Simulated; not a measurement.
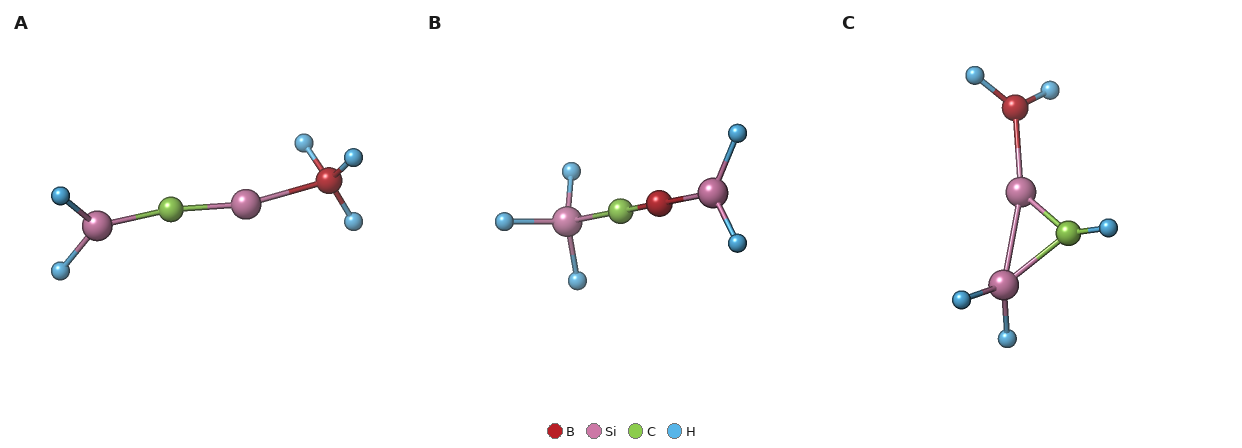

3 stationary structures of one formula. Geometries: PBE0-D4/def2-TZVP. Electronic energies: RHF-CCSD(T) (frozen core)/def2-TZVPP, without zero-point energy. No frequency run is at hand to confirm each as a minimum. Each is one conformer, not always the lowest.

> Which is lowest in energy, and by how much?

C is lowest; B lies 8.5 kcal/mol above it, A lies 13.5 kcal/mol above it.

Timing: 3 timed runs behind this (CCSD(T)/def2-TZVPP; inputs of 9 atoms) needed 50 to 56 s of wall time each, on 2 threads of Arm Neoverse V2. The hosts were shared with other jobs. The program was a development build.
